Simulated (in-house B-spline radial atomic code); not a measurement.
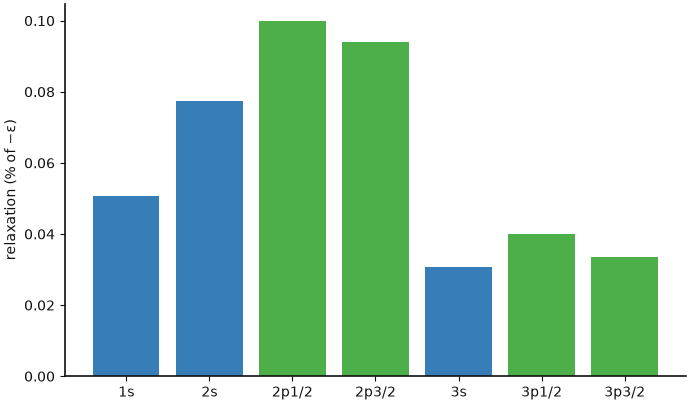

The polonium ion Po⁵⁹⁺ in the configuration [Ar] 3d7 (open shells shared over both j by 2j + 1). Method: Dirac-Hartree-Fock, average of configuration, Fermi nucleus, basis-set limit; computed with an in-house B-spline radial code. One electron is taken from each of the shells shown in turn, and the ion is relaxed; bars are coloured by l. The plot shows the relaxation energy, Koopmans' value −ε less the difference of self-consistent energies, as a share of −ε.

Question: Which hole relaxes most as a share of −ε, and what are the binding energies?

Answer: Among the shells shown the largest bar is that of 2p1/2. 1s: −ε = 97.64 keV, relaxed 97.59 keV, relaxation 49.6 eV (0.051 %); 2s: −ε = 20.87 keV, relaxed 20.86 keV, relaxation 16.2 eV (0.077 %); 2p1/2: −ε = 20.21 keV, relaxed 20.18 keV, relaxation 20.2 eV (0.10 %); 2p3/2: −ε = 17.72 keV, relaxed 17.71 keV, relaxation 16.7 eV (0.094 %); 3s: −ε = 7692 eV, relaxed 7690 eV, relaxation 2.37 eV (0.031 %); 3p1/2: −ε = 7406 eV, relaxed 7403 eV, relaxation 2.95 eV (0.040 %); 3p3/2: −ε = 6797 eV, relaxed 6794 eV, relaxation 2.29 eV (0.034 %).

Timing: 8 timed runs behind this took 0.54 to 0.92 s of wall time each (median 0.55 s), on one thread (processor not recorded).
